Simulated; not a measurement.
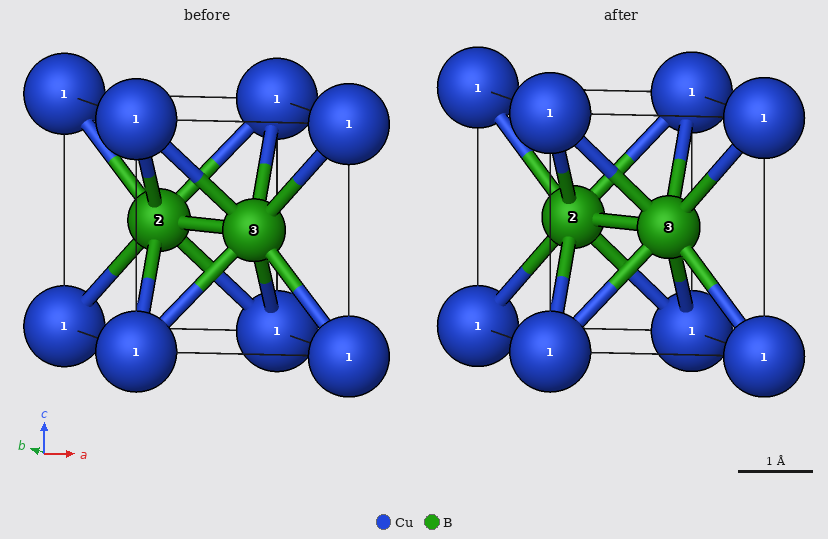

The structure of solid CuB$_{2}$ (built on the AlB2 type) before (left) and after (right) a relaxation, at one scale.

The picture is a ball-and-stick view of the cell of the calculation, seen slightly off an axis.

All numbers below come from DFT PBEsol, scalar-relativistic, plane waves, PAW.

Input
```yaml
crystal:
  lattice:
    - [2.9594070083, 0.0, 0.0]
    - [-1.4797035042, 2.5629216494, 0.0]
    - [0.0, 0.0, 3.2043336383]
  atoms:
    - { symbol: Cu, position: [0.0, 0.0, 0.0] }
    - { symbol: B, position: [0.3333333333, 0.6666666667, 0.5] }
    - { symbol: B, position: [0.6666666667, 0.3333333333, 0.5] }
basis:
  ecutwfc: 420
  ecutrho_ratio: 4
kpoints:
  mp_grid: { grid: [12, 12, 10] }
hamiltonian:
  xc: pbesol
scf:
  occupations: { method: gaussian, width: 0.05 }
output:
  forces: true
  stress: true
  eigenvalues: true
relax:
  f_tol: 0.01
  max_steps: 60
  cell: { stress_tol: 0.04 }
```

Launched with:
```bash
dft run input.yaml --threads 4 --pin off --max-ram 4096MiB --backend cpu --events-out ev --progress --plain --runs-dir out
```

> Summarise the run.

Over 5 accepted moves (7 points after the start) the energy falls by 7.3 meV per atom. All forces vanish by symmetry, so only the cell relaxes. The pressure goes from 7.09 to 0.00 GPa. The SCF was repeated twice at an unchanged geometry on a basis and grid sized afresh for the cell, which shifted the energy by 0.5 meV per atom at most. The atoms keep their places relative to the cell (all moves are under 0.005 Å). Cell: a = b 2.959 → 2.976 Å (+0.6 %), c 3.204 → 3.288 Å (+2.6 %). Volume +3.8 %. Near-neighbour distances that change, for instance: Cu1–B2 2.342 → 2.378 Å, B2–B3 1.709 → 1.718 Å. The space group stays P6/mmm (No. 191). The run took roughly 40 core-seconds on a shared host.
